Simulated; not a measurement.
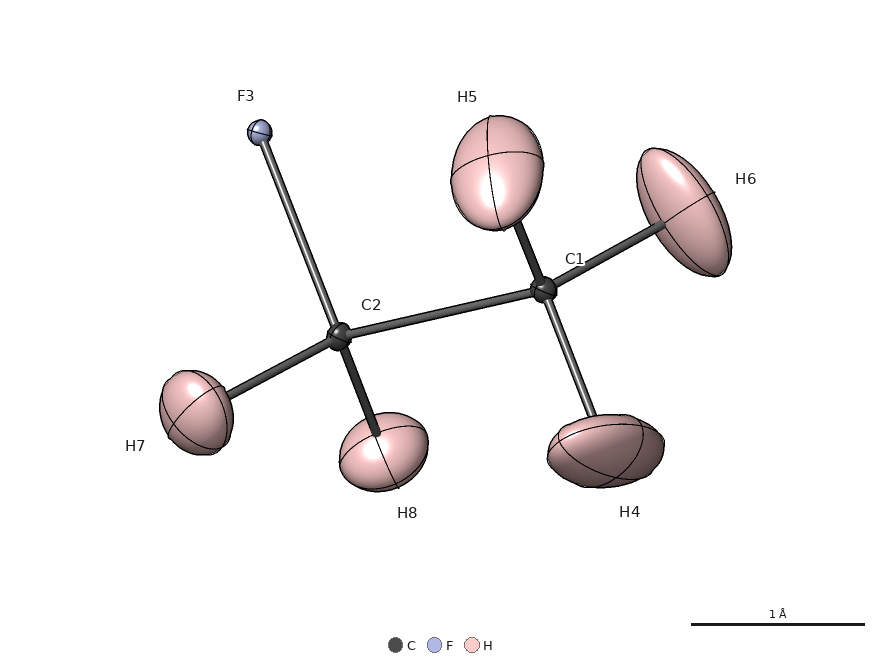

Displacement ellipsoids at the 50 % level, enlarged 1.5 times, from the internal vibrations of the free molecule (harmonic, no overall translation or rotation; no half-axis is drawn under 0.075 Å). Vibrations computed with RKS PBE0-D4/def2-TZVP. Temperature: 200 K.

**Which atom has the largest mean-square displacement?**

H4, with U_eq = 0.0189 Å².

**Does H6 move more along its bond or across it?**

Across it: the root-mean-square amplitude is 0.073 Å along the bond and up to 0.181 Å across, since bending and torsion are softer than stretching.

Give the displacement parameters, one line for each set of equivalent atoms.

| atom | U_eq (Å²) | rms amplitudes (Å) |
| --- | --- | --- |
| C1 | 0.00072 | 0.018, 0.021, 0.037 |
| C2 | 0.0010 | 0.029, 0.030, 0.036 |
| F3 | 0.00051 | 0.016, 0.017, 0.031 |
| H4 | 0.0189 | 0.077, 0.124, 0.189 |
| H5, H6 | 0.0175 | 0.072, 0.120, 0.181 |
| H7, H8 | 0.0106 | 0.077, 0.110, 0.116 |

Timing: the PBE0-D4/def2-TZVP vibrational analysis behind this (8 atoms in its input) took 30 s (wall time) on 2 threads (processor not recorded). The program was a development build.
